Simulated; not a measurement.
## Geometry relaxation of Ge$_{4}$MoW (part 1 of 2)

System: Ge$_{4}$MoW (Pmn2₁, 12 atoms in the cell).
Method: DFT PBE, scalar-relativistic, plane waves, PAW, no spin polarisation.

The structure was made by a generator, so it may or may not be a known phase. Figures and captions count atoms from 1; the log counts them from 0 in places.

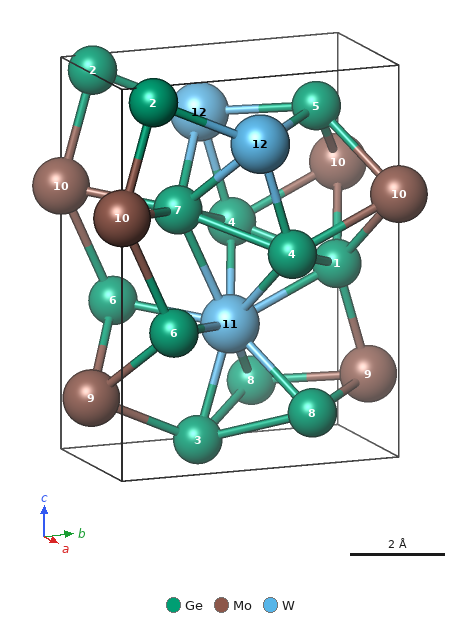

The structure as given in the input (ball-and-stick view of the cell of the calculation, seen slightly off an axis; atoms are numbered from 1 in the order of the input). An atom can appear more than once, as a periodic image.

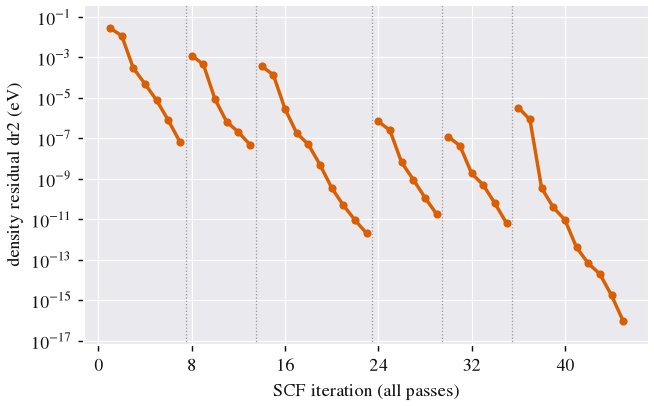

Convergence of the self-consistent field: density residual dr2 against the SCF iteration. The dotted lines part the SCF passes of the relaxation: geometry steps, rejected trials and re-solves on a re-selected basis. The 6 passes take 6 to 10 iterations each, 45 in all.

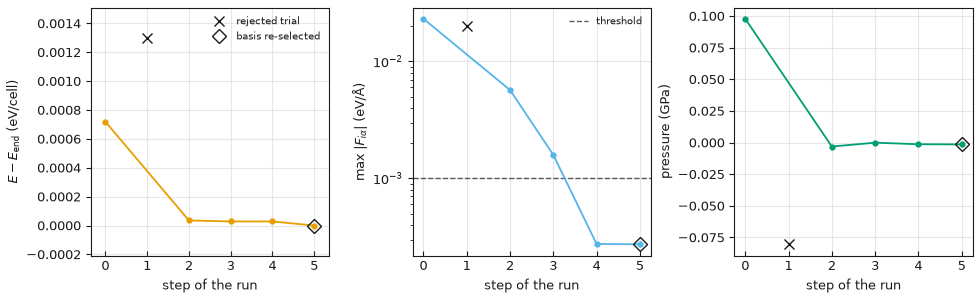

Progress of the relaxation, step by step (the first geometry is step 0 here and step 1 in the log). After 4 geometry steps the energy has fallen by 0.7 meV per cell of the calculation. Largest force component: 0.023 eV/Å at the start, 0.00027 eV/Å at the end. Pressure: 0.10 GPa at the start and 0.00 GPa at the end. The line search rejected the trial step at point 1 (counted from 0) and went back. The largest moves relative to the cell, 0.005 Å, are those of Ge1, Ge2, Ge3 and Ge4. By element the largest moves are Ge 0.005 Å, W 0.004 Å, Mo 0.004 Å. Cell: a 3.482 → 3.477 Å (−0.1 %), b 6.419 → 6.426 Å (+0.1 %), c 8.621 → 8.627 Å (+0.1 %). Volume +0.1 %. The space group stays Pmn2_1 (No. 31). A last SCF at the same geometry on a re-selected plane-wave basis shifts the energy by next to nothing (0.0 meV per cell of the calculation). (Atoms are counted from 1 in the order of the input.)

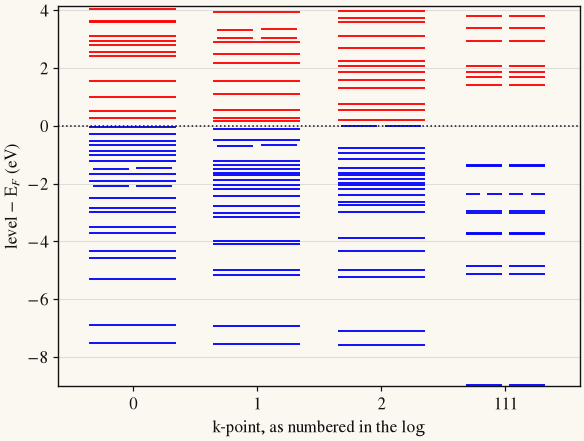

Kohn–Sham levels near the Fermi level (dotted) at the few k-points that the log prints; levels within 0.02 eV of each other stand side by side. The system is metallic on the full mesh.

The input that produced these results follows, with the program's output.

Input file
```yaml
crystal:
  lattice:
    - [3.4815403856, 0.0, 0.0]
    - [0.0, 6.4190029019, 0.0]
    - [0.0, 0.0, 8.6212076852]
  atoms:
    - { symbol: Ge, position: [0.5, 0.8861203261, 0.459369525] }
    - { symbol: Ge, position: [0.0, 0.1138796739, 0.959369525] }
    - { symbol: Ge, position: [0.5, 0.3840593139, 0.0412545123] }
    - { symbol: Ge, position: [0.0, 0.6159406861, 0.5412545123] }
    - { symbol: Ge, position: [0.5, 0.8120382261, 0.8668554241] }
    - { symbol: Ge, position: [0.0, 0.1879617739, 0.3668554241] }
    - { symbol: Ge, position: [0.5, 0.3120505052, 0.6320830726] }
    - { symbol: Ge, position: [0.0, 0.6879494948, 0.1320830726] }
    - { symbol: Mo, position: [0.5, 0.9996211248, 0.170956721] }
    - { symbol: Mo, position: [0.0, 0.0003788752, 0.670956721] }
    - { symbol: W, position: [0.5, 0.5002177117, 0.329480745] }
    - { symbol: W, position: [0.0, 0.4997822883, 0.829480745] }
basis:
  ecutwfc: 420
kpoints:
  mp_grid: { grid: [12, 6, 6] }
hamiltonian:
  xc: pbe
scf:
  occupations: { method: fermi_dirac, width: 0.15 }
output:
  forces: true
  stress: true
  eigenvalues: true
relax:
  adjacent_minimum: "off"
  f_tol: 0.001
  max_steps: 60
  cell: { stress_tol: 0.01 }
```

Launched with:
```bash
dft run input.yaml --threads 4 --pin off --max-ram 8192MiB --backend cpu --events-out ev --progress --plain --runs-dir out
```

The program's output
```
band count auto-derived: 103 (N_el = 168.0; filled up to band 84; 101 by the electrons, moments and atoms)
Engine: dft, x86_64-unknown-linux-gnu
Pseudopotentials: kind: paw
Pseudopotential: Ge, paw, valence charge 14, recommended cutoff 420 eV (normal), Ge.paw
Pseudopotential: Mo, paw, valence charge 14, recommended cutoff 420 eV (normal), Mo.paw
Pseudopotential: W, paw, valence charge 14, recommended cutoff 420 eV (normal), W.paw
Functional definition: PBE
  parameter kappa = 0.804
  parameter beta = 0.06672455060314922
  exchange = pbe_x(kappa = kappa, mu = beta*pi^2/3)
  correlation = pbe_c(beta = beta)
Crystal: 12 atoms, lattice volume = 192.667 Å³
Basis set: ecut = 420 eV, 3783 PW (Γ), exchange–correlation on 48×90×120 points (8 copies of the dense FFT grid, shifted against one another)
Bands: 103, of which v1, the nominal top of the filled ones, is band 84 counted from 1 (83 counted from 0)
Symmetry: 4 space group operations
Space group: Pmn21 (ITA 31), of the structure as read, at distance tolerance 5.8e-5 Å
k-points: 112 of 432 (time reversal used)
Non-local potential: Ge, projectors of the file, l = 0: 2, l = 1: 2, l = 2: 3, l = 3: 1
Non-local potential: Mo, projectors of the file, l = 0: 3, l = 1: 2, l = 2: 2, l = 3: 1
Non-local potential: W, projectors of the file, l = 0: 3, l = 1: 2, l = 2: 2, l = 3: 1
PAW form: soft (Blöchl's): semilocal exchange-correlation on the pseudo side does not see the compensation charge
PAW one-centre angular grid: Ge, 590 points (default); XC on 64 Gauss nodes
PAW one-centre angular grid: Mo, 590 points (default); XC on 64 Gauss nodes
PAW one-centre angular grid: W, 590 points (default); XC on 64 Gauss nodes
Initial density: superposition of atomic densities (neutral atoms: chi_scale 0, normalization atom), corrected by the library's trained network
Initial wavefunctions: pseudopotential atomic-orbital guess
Functional: x = pbe(κ = 0.804, μ = 0.2195149727645171), c = pbe(β = 0.06672455060314922)
SCF iter   1: F=—  HF=-65042.328319 eV  |F-HF|=—  |Δ(HF+E_count)|=         —  Δρ=4.65e-3  dr2=2.84e-2  ethr=1.77e-3  ⟨swp⟩=5.2  Hψ=45950  notcnv=0  defer=2
preconditioner: auto → Kerker (q_TF=auto, 2.667 Å⁻¹)  [metal: Δε(μ)=0.026 eV  Ē_g=19.371 eV  σ=0.150 eV  W_gap=0.04  n_scr=64 (ndim 8)  ℏωp=31.2 eV  f_vac=0.000  D(μ)=1.79/eV (n_scr^D=8)]
SCF iter   2: F=—  HF=-65042.332177 eV  |F-HF|=—  |Δ(HF+E_count)|=   3.86e-3  Δρ=2.77e-3  dr2=1.20e-2  ethr=1.69e-5  ⟨swp⟩=1.0  Hψ=13328  notcnv=0  defer=2
SCF iter   3: F=—  HF=-65042.333318 eV  |F-HF|=—  |Δ(HF+E_count)|=   1.14e-3  Δρ=3.20e-4  dr2=2.97e-4  ethr=7.12e-6  ⟨swp⟩=2.0  Hψ=14330  notcnv=0  defer=2
SCF iter   4: F=—  HF=-65042.333294 eV  |F-HF|=—  |Δ(HF+E_count)|=   2.42e-5  Δρ=1.40e-4  dr2=4.94e-5  ethr=1.77e-7  ⟨swp⟩=2.0  Hψ=19029  notcnv=0  defer=2
SCF iter   5: F=—  HF=-65042.333418 eV  |F-HF|=—  |Δ(HF+E_count)|=   1.25e-4  Δρ=5.16e-5  dr2=7.68e-6  ethr=2.94e-8  ⟨swp⟩=2.0  Hψ=18994  notcnv=0  defer=2
SCF iter   6: F=—  HF=-65042.333417 eV  |F-HF|=—  |Δ(HF+E_count)|=   5.47e-7  Δρ=1.48e-5  dr2=7.79e-7  ethr=4.57e-9  ⟨swp⟩=2.9  Hψ=19350  notcnv=0  defer=2
SCF iter   7: F=-65042.333417 eV  HF=-65042.333417 eV  |F-HF|=3.40e-8  |Δ(HF+E_count)|=   6.30e-8  Δρ=4.40e-6  dr2=6.72e-8  ethr=5.95e-11  ⟨swp⟩=8.4  Hψ=41013  notcnv=0
SCF 1 converged in 7 iterations: F = -65042.333417 eV  dr2 = 6.72e-8
  greatest PAW one-centre occupation: 0.999 electrons in one spin orbital (limit 2), on the W atom at site 11 (counted from 0), in its partial waves of l = 0
relax step   1: F+E_penalty+E_count = -65042.33341739 eV  Δ(F+E_penalty+E_count) = +0.000e0 eV  max|allowed force component| = 2.319e-2 eV/Å  Δτ_max = 0.0000 Å  P = +0.098 GPa  Ω = 192.667 Å³  (7 SCF iters, dr2 threshold 1.00e-7 eV, accepted)
Crystal: 12 atoms, lattice volume = 192.875 Å³
Basis set: ecut = 420 eV, 3775 PW (Γ), exchange–correlation on 48×90×120 points (8 copies of the dense FFT grid, shifted against one another)
Initial density: handed on by an earlier stage of this run
Initial wavefunctions: those handed on with the density
iter 1 solved again at ethr=6.74e-7 eV; its pass at ethr=3.10e-3 eV (dr2=1.13e-3 eV) is discarded
SCF iter   1: F=—  HF=-65042.332924 eV  |F-HF|=—  |Δ(HF+E_count)|=         —  Δρ=1.01e-3  dr2=1.23e-3  ethr=6.74e-7  ⟨swp⟩=3.0  Hψ=48318  notcnv=0
preconditioner: auto → Kerker (q_TF=auto, 2.666 Å⁻¹)  [metal: Δε(μ)=0.002 eV  Ē_g=19.366 eV  σ=0.150 eV  W_gap=0.00  n_scr=64 (ndim 8)  ℏωp=31.2 eV  f_vac=0.000  D(μ)=1.89/eV (n_scr^D=8)]
SCF iter   2: F=—  HF=-65042.332769 eV  |F-HF|=—  |Δ(HF+E_count)|=   1.55e-4  Δρ=5.90e-4  dr2=4.62e-4  ethr=6.74e-7  ⟨swp⟩=1.0  Hψ=11536  notcnv=0
SCF iter   3: F=—  HF=-65042.332678 eV  |F-HF|=—  |Δ(HF+E_count)|=   9.06e-5  Δρ=6.47e-5  dr2=8.74e-6  ethr=2.75e-7  ⟨swp⟩=2.0  Hψ=13495  notcnv=0
SCF iter   4: F=—  HF=-65042.332835 eV  |F-HF|=—  |Δ(HF+E_count)|=   1.57e-4  Δρ=1.79e-5  dr2=6.67e-7  ethr=5.20e-9  ⟨swp⟩=2.0  Hψ=19404  notcnv=0
SCF iter   5: F=—  HF=-65042.332835 eV  |F-HF|=—  |Δ(HF+E_count)|=   2.55e-7  Δρ=9.34e-6  dr2=2.07e-7  ethr=3.97e-10  ⟨swp⟩=2.0  Hψ=19004  notcnv=0
SCF iter   6: F=-65042.332834 eV  HF=-65042.332834 eV  |F-HF|=4.50e-8  |Δ(HF+E_count)|=   8.13e-8  Δρ=4.52e-6  dr2=4.94e-8  ethr=6.50e-11  ⟨swp⟩=4.0  Hψ=31932  notcnv=0
SCF 2 converged in 6 iterations: F = -65042.332834 eV  dr2 = 4.94e-8
relax step   2: F+E_penalty+E_count = -65042.33283444 eV  Δ(F+E_penalty+E_count) = +5.830e-4 eV  max|allowed force component| = 2.016e-2 eV/Å  Δτ_max = 0.0095 Å  P = -0.080 GPa  Ω = 192.875 Å³  energy of the carried Pulay correction = -6.032e-5 eV  (6 SCF iters, dr2 threshold 1.09e-7 eV, rejected (line search))
Crystal: 12 atoms, lattice volume = 192.784 Å³
iter 1 solved again at ethr=1.93e-7 eV; its pass at ethr=3.10e-3 eV (dr2=3.25e-4 eV) is discarded
SCF iter   1: F=—  HF=-65042.334020 eV  |F-HF|=—  |Δ(HF+E_count)|=         —  Δρ=5.32e-4  dr2=3.67e-4  ethr=1.93e-7  ⟨swp⟩=3.0  Hψ=48310  notcnv=0
preconditioner: auto → Kerker (q_TF=auto, 2.666 Å⁻¹)  [metal: Δε(μ)=0.006 eV  Ē_g=19.368 eV  σ=0.150 eV  W_gap=0.01  n_scr=64 (ndim 8)  ℏωp=31.2 eV  f_vac=0.000  D(μ)=1.85/eV (n_scr^D=8)]
SCF iter   2: F=—  HF=-65042.333975 eV  |F-HF|=—  |Δ(HF+E_count)|=   4.51e-5  Δρ=3.11e-4  dr2=1.40e-4  ethr=1.93e-7  ⟨swp⟩=1.0  Hψ=11536  notcnv=0
SCF iter   3: F=—  HF=-65042.333946 eV  |F-HF|=—  |Δ(HF+E_count)|=   2.92e-5  Δρ=3.55e-5  dr2=2.92e-6  ethr=8.33e-8  ⟨swp⟩=2.0  Hψ=13551  notcnv=0
SCF iter   4: F=—  HF=-65042.334101 eV  |F-HF|=—  |Δ(HF+E_count)|=   1.55e-4  Δρ=8.97e-6  dr2=1.85e-7  ethr=1.74e-9  ⟨swp⟩=2.0  Hψ=19147  notcnv=0
SCF iter   5: F=—  HF=-65042.334101 eV  |F-HF|=—  |Δ(HF+E_count)|=   2.55e-9  Δρ=5.09e-6  dr2=5.05e-8  ethr=1.10e-10  ⟨swp⟩=2.0  Hψ=19058  notcnv=0
SCF iter   6: F=—  HF=-65042.334101 eV  |F-HF|=—  |Δ(HF+E_count)|=   5.22e-8  Δρ=1.42e-6  dr2=5.06e-9  ethr=3.00e-11  ⟨swp⟩=2.0  Hψ=19145  notcnv=0
SCF iter   7: F=—  HF=-65042.334101 eV  |F-HF|=—  |Δ(HF+E_count)|=  9.46e-11  Δρ=3.49e-7  dr2=3.67e-10  ethr=3.01e-12  ⟨swp⟩=2.0  Hψ=18774  notcnv=0
SCF iter   8: F=—  HF=-65042.334101 eV  |F-HF|=—  |Δ(HF+E_count)|=  1.46e-11  Δρ=1.02e-7  dr2=5.01e-11  ethr=1.00e-12  ⟨swp⟩=1.0  Hψ=11536  notcnv=0
SCF iter   9: F=—  HF=-65042.334101 eV  |F-HF|=—  |Δ(HF+E_count)|=  7.28e-12  Δρ=4.69e-8  dr2=9.33e-12  ethr=1.00e-12  ⟨swp⟩=1.0  Hψ=11536  notcnv=0
SCF iter  10: F=-65042.334101 eV  HF=-65042.334101 eV  |F-HF|=7.28e-12  |Δ(HF+E_count)|=  7.28e-12  Δρ=2.58e-8  dr2=2.03e-12  ethr=1.00e-12  ⟨swp⟩=5.0  Hψ=41225  notcnv=0
the search or the solves at the SCF's close seem to have found levels that the self-consistency loop had missed (the run counts 1). By its estimate they hold under 1e-12 electrons; where the run keeps them, the occupations were computed again with them
SCF 3 converged in 10 iterations: F = -65042.334101 eV  dr2 = 2.03e-12
relax step   3: F+E_penalty+E_count = -65042.33410068 eV  Δ(F+E_penalty+E_count) = -6.833e-4 eV  max|allowed force component| = 5.703e-3 eV/Å  Δτ_max = 0.0050 Å  P = -0.003 GPa  Ω = 192.784 Å³  energy of the carried Pulay correction = -3.395e-5 eV  (10 SCF iters, accepted)
Crystal: 12 atoms, lattice volume = 192.779 Å³
iter 1 solved again at ethr=3.77e-10 eV; its pass at ethr=3.10e-3 eV (dr2=6.33e-7 eV) is discarded
SCF iter   1: F=—  HF=-65042.333952 eV  |F-HF|=—  |Δ(HF+E_count)|=         —  Δρ=2.63e-5  dr2=6.88e-7  ethr=3.77e-10  ⟨swp⟩=2.0  Hψ=45810  notcnv=0
preconditioner: auto → Kerker (q_TF=auto, 2.666 Å⁻¹)  [metal: Δε(μ)=0.007 eV  Ē_g=19.368 eV  σ=0.150 eV  W_gap=0.01  n_scr=64 (ndim 8)  ℏωp=31.2 eV  f_vac=0.000  D(μ)=1.85/eV (n_scr^D=8)]
SCF iter   2: F=—  HF=-65042.334108 eV  |F-HF|=—  |Δ(HF+E_count)|=   1.56e-4  Δρ=1.46e-5  dr2=2.50e-7  ethr=3.77e-10  ⟨swp⟩=2.7  Hψ=20335  notcnv=0
SCF iter   3: F=—  HF=-65042.334108 eV  |F-HF|=—  |Δ(HF+E_count)|=   3.52e-8  Δρ=2.03e-6  dr2=6.54e-9  ethr=1.49e-10  ⟨swp⟩=2.0  Hψ=18523  notcnv=0
iter 4 did not close the SCF: its close was put off for the readings that it lacked (scf_convergence_deferred on its scf_iter line)
SCF iter   4: F=-65042.334108 eV  HF=-65042.334108 eV  |F-HF|=2.11e-9  |Δ(HF+E_count)|=  8.66e-10  Δρ=7.81e-7  dr2=9.30e-10  ethr=3.89e-12  ⟨swp⟩=2.0  Hψ=19130  notcnv=0
iter 5 did not close the SCF: its close was put off for the readings that it lacked (scf_convergence_deferred on its scf_iter line)
SCF iter   5: F=-65042.334108 eV  HF=-65042.334108 eV  |F-HF|=3.64e-11  |Δ(HF+E_count)|=  9.24e-10  Δρ=2.40e-7  dr2=1.20e-10  ethr=1.00e-12  ⟨swp⟩=2.0  Hψ=17229  notcnv=0
SCF iter   6: F=-65042.334108 eV  HF=-65042.334108 eV  |F-HF|=1.46e-11  |Δ(HF+E_count)|=  7.28e-12  Δρ=8.38e-8  dr2=1.82e-11  ethr=1.00e-12  ⟨swp⟩=2.0  Hψ=28717  notcnv=0
SCF 4 converged in 6 iterations: F = -65042.334108 eV  dr2 = 1.82e-11
relax step   4: F+E_penalty+E_count = -65042.33410764 eV  Δ(F+E_penalty+E_count) = -6.967e-6 eV  max|allowed force component| = 1.590e-3 eV/Å  Δτ_max = 0.0003 Å  P = -0.000 GPa  Ω = 192.779 Å³  energy of the carried Pulay correction = -3.256e-5 eV  (6 SCF iters, dr2 threshold 2.03e-9 eV, accepted)
iter 1 solved again at ethr=7.06e-11 eV; its pass at ethr=3.10e-3 eV (dr2=1.19e-7 eV) is discarded
SCF iter   1: F=—  HF=-65042.333952 eV  |F-HF|=—  |Δ(HF+E_count)|=         —  Δρ=1.11e-5  dr2=1.21e-7  ethr=7.06e-11  ⟨swp⟩=2.0  Hψ=45808  notcnv=0
SCF iter   2: F=—  HF=-65042.334108 eV  |F-HF|=—  |Δ(HF+E_count)|=   1.56e-4  Δρ=6.01e-6  dr2=4.37e-8  ethr=7.06e-11  ⟨swp⟩=2.0  Hψ=20314  notcnv=0
SCF iter   3: F=—  HF=-65042.334108 eV  |F-HF|=—  |Δ(HF+E_count)|=   6.10e-9  Δρ=1.01e-6  dr2=1.89e-9  ethr=2.60e-11  ⟨swp⟩=2.0  Hψ=18442  notcnv=0
SCF iter   4: F=—  HF=-65042.334108 eV  |F-HF|=—  |Δ(HF+E_count)|=  4.07e-10  Δρ=4.89e-7  dr2=5.00e-10  ethr=1.13e-12  ⟨swp⟩=2.0  Hψ=18397  notcnv=0
iter 5 did not close the SCF: its close was put off for the readings that it lacked (scf_convergence_deferred on its scf_iter line)
SCF iter   5: F=-65042.334108 eV  HF=-65042.334108 eV  |F-HF|=3.64e-11  |Δ(HF+E_count)|=  1.60e-10  Δρ=1.62e-7  dr2=6.20e-11  ethr=1.00e-12  ⟨swp⟩=2.0  Hψ=13671  notcnv=0
SCF iter   6: F=-65042.334108 eV  HF=-65042.334108 eV  |F-HF|=1.46e-11  |Δ(HF+E_count)|=  1.46e-11  Δρ=4.27e-8  dr2=6.37e-12  ethr=1.00e-12  ⟨swp⟩=3.0  Hψ=33419  notcnv=0
SCF 5 converged in 6 iterations: F = -65042.334108 eV  dr2 = 6.37e-12
relax step   5: F+E_penalty+E_count = -65042.33410813 eV  Δ(F+E_penalty+E_count) = -4.845e-7 eV  max|allowed force component| = 2.750e-4 eV/Å  Δτ_max = 0.0001 Å  P = -0.001 GPa  Ω = 192.779 Å³  energy of the carried Pulay correction = -3.262e-5 eV  (6 SCF iters, dr2 threshold 1.58e-10 eV, accepted)
Initial wavefunctions: pseudopotential atomic-orbital guess (no wavefunctions were taken with the density)
iter 1 solved again at ethr=9.42e-9 eV; its pass at ethr=3.10e-3 eV (dr2=1.58e-5 eV) is discarded
```

Time and hardware: the PBE cell relaxation behind this (12 atoms in its input) took 10 min of wall time on 4 threads of Intel Xeon at 2.5 GHz (Skylake/Cascade Lake), with a peak memory of 1.9 GiB. The host was shared, so the time is rough. The program was a development build.
